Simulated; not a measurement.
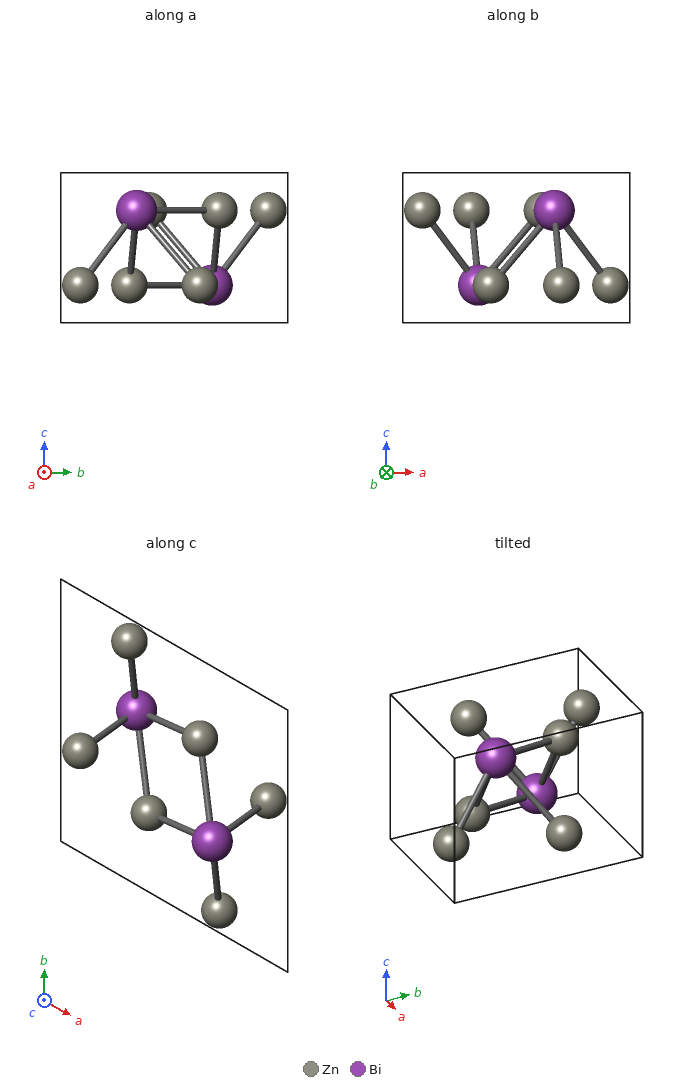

A ball-and-stick rendering, viewed along the a axis, along the b axis, along the c axis and slightly off an axis. The frame is the conventional unit cell; atoms at its boundary are shown with their periodic copies.

Lattice parameters: a = 6.5543 Å, b = 6.5543 Å, c = 3.7415 Å, α = 90.000°, β = 90.000°, γ = 120.000°.

> Put the structure into a CIF with its space group and independent sites, with free fractional coordinates to two decimals.

```cif
data_structure
_symmetry_space_group_name_H-M 'P 63/m'
_symmetry_Int_Tables_number 176
_cell_length_a 6.5543
_cell_length_b 6.5543
_cell_length_c 3.7415
_cell_angle_alpha 90.000
_cell_angle_beta 90.000
_cell_angle_gamma 120.000
_cell_volume 139.19
loop_
_atom_site_label
_atom_site_type_symbol
_atom_site_symmetry_multiplicity
_atom_site_Wyckoff_symbol
_atom_site_fract_x
_atom_site_fract_y
_atom_site_fract_z
_atom_site_occupancy
Zn1 Zn 6 h 0.39 0.30 0.25 1
Bi1 Bi 2 c 0.3333 0.6667 0.25 1
```

Shown is a generated cell, made by putting these elements into a known structure type (the compound may or may not exist in this form), as it stood before any relaxation. It was run through an electronic-structure code as a DFT input.

At this level of theory the cell isn't at rest (compressed, at 36 GPa and force components up to 2.9 eV/Å), so its distances can differ from those at equilibrium, the more so the softer the solid.

Run time: the run behind this (8 atoms in its input) took 2.5 min of wall time on one thread (processor not recorded). The program was a development build.
